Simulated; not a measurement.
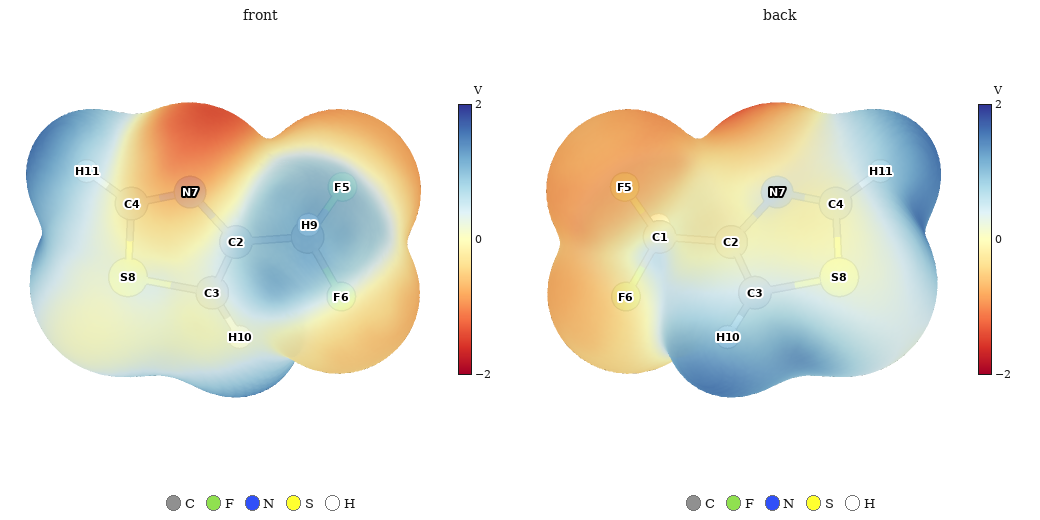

Figure. C$_{4}$H$_{3}$F$_{2}$NS. The electrostatic potential painted on the density surface at 0.002 e/bohr³, seen from the front and from behind; the colour scale runs from red (negative) to blue (positive).

Geometry: B3LYP/def2-SVP.

Method: isolated molecule in a Gaussian basis; Kohn-Sham density functional theory, functional PBE0.

The calculation's input:

```
crystal:
  periodic: [false, false, false]
  atoms:
    - {symbol: C, position_ang: [-3.613714, 0.900873, 1.897704]}
    - {symbol: C, position_ang: [-2.327771, 1.251682, 1.203770]}
    - {symbol: C, position_ang: [-1.617135, 0.411091, 0.384731]}
    - {symbol: C, position_ang: [-0.663465, 2.615152, 0.760545]}
    - {symbol: F, position_ang: [-3.399250, 0.695693, 3.225173]}
    - {symbol: F, position_ang: [-4.123605, -0.249082, 1.380011]}
    - {symbol: N, position_ang: [-1.783122, 2.492867, 1.405799]}
    - {symbol: S, position_ang: [-0.187502, 1.209189, -0.158304]}
    - {symbol: H, position_ang: [-4.365699, 1.702883, 1.797615]}
    - {symbol: H, position_ang: [-1.866504, -0.604709, 0.086247]}
    - {symbol: H, position_ang: [-0.043402, 3.514646, 0.763124]}
basis:
  gaussian:
    orbitals: def2-SVPD
total_charge: 0
hamiltonian:
  xc: pbe0
output: {forces: true, orbitals: {seedname: orbitals}}
```

Command:

```sh
dft run input.yaml --threads 4 --pin off --max-ram 7830MiB --events-out events.jsonl --progress --plain --runs-dir runs
```

Describe the electrostatic potential map.

Answer. The most negative region (about −1.4 V, or −32 kcal/mol for a unit charge) lies over N7, the most positive (about +1.6 V, or +37 kcal/mol for a unit charge) over C4, S8, H10 and H11. N7 is a likely acceptor of a hydrogen bond.

How polar is the molecule by this calculation?

Answer. Its dipole moment is 2.65 D.

Time and hardware: the run behind this (11 atoms in its input) took 5.1 s of wall time on 4 threads of Arm Neoverse V1. The host was shared with other jobs. The program was a development build.
